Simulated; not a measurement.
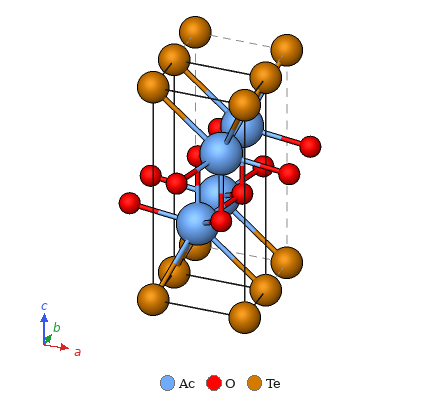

The structure; the drawing may span several cells.

Given this structure, the geometry relaxed at fixed volume with DFT PBEsol, scalar-relativistic, plane waves, PAW; the starting structure was generated, so it need not be a known form of this composition, written in its standard cell:

Space group P-3m1 (No. 164). a = 4.252 Å, b = 4.252 Å, c = 7.763 Å, α = 90.00°, β = 90.00°, γ = 120.00°
| atom | site | symmetry | x | y | z |
| --- | --- | --- | --- | --- | --- |
| Ac | 2d | 3m. | 0.3333 | 0.6667 | 0.2994 |
| O | 2d | 3m. | 0.3333 | 0.6667 | 0.6172 |
| Te | 1a | -3m. | 0.0000 | 0.0000 | 0.0000 |

What does the kinematic electron diffraction pattern along [201] look like at 200 kV (B = 1 Å²)?

The spots form a centred rectangular net whose two shortest vectors correspond to d = 3.68 Å and 2.67 Å, 68.7° apart. They are 0 1 0 and 1 0 -2. The pattern has symmetry 2. No reflection of this zone is absent.

Strongest reflections with d > 1.10 Å, one of each family (|F|² from tabulated Gaussian fits of the electron scattering factors, times a small damping for the curvature of the Ewald sphere):

```json
{"hkl": "1 -1 -2", "d (Å)": "2.671", "I (strongest = 100)": "100"}
{"hkl": "0 3 0", "d (Å)": "1.227", "I (strongest = 100)": "31"}
{"hkl": "2 -2 -4", "d (Å)": "1.336", "I (strongest = 100)": "21"}
{"hkl": "1 2 -2", "d (Å)": "1.310", "I (strongest = 100)": "20"}
{"hkl": "2 1 -4", "d (Å)": "1.131", "I (strongest = 100)": "13"}
{"hkl": "1 0 -2", "d (Å)": "2.671", "I (strongest = 100)": "12"}
```

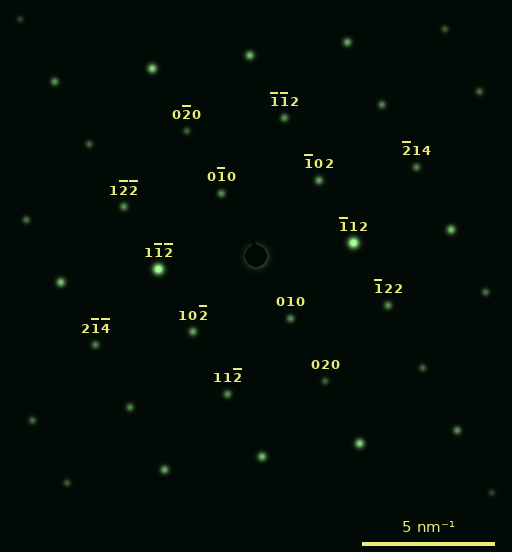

Calculated pattern, seen from the source side with [201] pointing towards the source.

Run time: the PBEsol fixed-volume relaxation behind this (5 atoms in its input) took 31 s (wall time) on 4 threads of Arm Neoverse N1, with a peak memory of 0.88 GiB. Launch command: `dft run input.yaml --threads 4 --pin off --max-ram 8192MiB --backend cpu --events-out ev --progress --plain --runs-dir out`. The host was shared with other jobs. The program was a development build.
